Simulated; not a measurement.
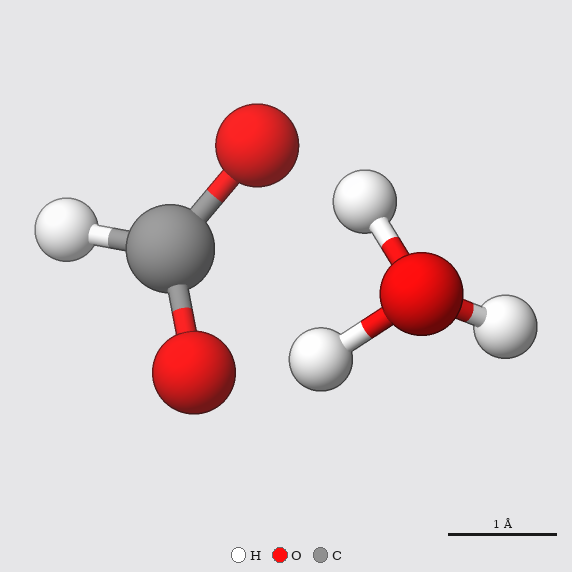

The picture shows the input geometry.

The calculation was set up as follows.

```yaml
crystal:
  periodic: [false, false, false]
  atoms:
    - {symbol: H, position_ang: [-0.866233, 0.134720, 0.481026]}
    - {symbol: O, position_ang: [-0.662319, -1.085093, 0.121654]}
    - {symbol: C, position_ang: [0.396478, -0.993934, -0.553121]}
    - {symbol: H, position_ang: [0.801856, -1.914499, -0.992324]}
    - {symbol: O, position_ang: [1.023991, 0.077726, -0.759161]}
    - {symbol: H, position_ang: [0.305855, 0.942951, -0.131195]}
    - {symbol: O, position_ang: [-0.620196, 1.261861, 0.478491]}
    - {symbol: H, position_ang: [-0.379432, 1.576368, 1.354630]}
basis:
  gaussian: {orbitals: def2-SVP}
hamiltonian: {xc: {name: CAM-B3LYP}, dispersion: d4}
md: {n_steps: 40, timestep: 0.75, temperature: 100, ensemble: nve, seed: 695, initial_velocities: maxwell_boltzmann}
```

Command:

```sh
dft run in.yaml --threads 2 --pin off --events-out ev --progress --plain --max-ram 4352MiB
```

What the program printed (its end):

```
mean field -7235.45170119 eV, -265.8979456533 hartree, gradient 1.1e-5 eV, S^2 0.000000; 0 other end points of the search recorded, 0 dependent functions left out
the calculation of the forces begins
reference -7235.45178838 eV, -265.8979488575 hartree; 17, 17 occupied and 59, 59 virtual orbitals, 816 factors
816 factors; integrals over basis functions are off by at most 6.7e-4 eV
220 factors; integrals over basis functions are off by at most 1.8e-6 eV
mean field -7235.45170119 eV, -265.8979456533 hartree, gradient 1.1e-5 eV, S^2 0.000000; 1 other end points of the search recorded, 0 dependent functions left out
the calculation of the forces begins
reference -7235.45178838 eV, -265.8979488575 hartree; 17, 17 occupied and 59, 59 virtual orbitals, 816 factors
md step    40: t =    30.00 fs  T =   370.6 K  F+E_penalty+E_count = -7235.52617803 eV  E_kin = 0.287422 eV  conserved = -7235.23875627 eV  (28 SCF iters, 3 dispersion substeps)
Total energy: -7235.52626522 eV, -265.9006858311 hartree
Atom 0 at    -1.096682     0.581372     0.477311 Å, force     0.055986     0.387703     0.079078 eV/Å
Atom 1 at    -0.612775    -1.223474     0.094127 Å, force    -0.065587     0.774822     0.008800 eV/Å
Atom 2 at     0.387023    -1.071967    -0.577436 Å, force     0.565959    -0.418890    -0.296008 eV/Å
Atom 3 at     0.835381    -1.942842    -1.094683 Å, force     0.172684    -0.009323    -0.096069 eV/Å
Atom 4 at     1.073384     0.027947    -0.791837 Å, force    -2.331748     1.777907     1.703612 eV/Å
Atom 5 at     0.482491     0.837291    -0.264575 Å, force     1.485622    -1.779854    -1.205375 eV/Å
Atom 6 at    -0.704691     1.492310     0.562215 Å, force     0.129045    -0.854151     0.174366 eV/Å
Atom 7 at    -0.475720     1.522317     1.510485 Å, force    -0.011961     0.121787    -0.368404 eV/Å
Dipole moment:     0.076625     0.093788     0.275940 e Å
```

The run converged.

Timing: the run behind this (8 atoms in its input) took 32 s of wall time on 2 threads (processor not recorded). The program was a development build.
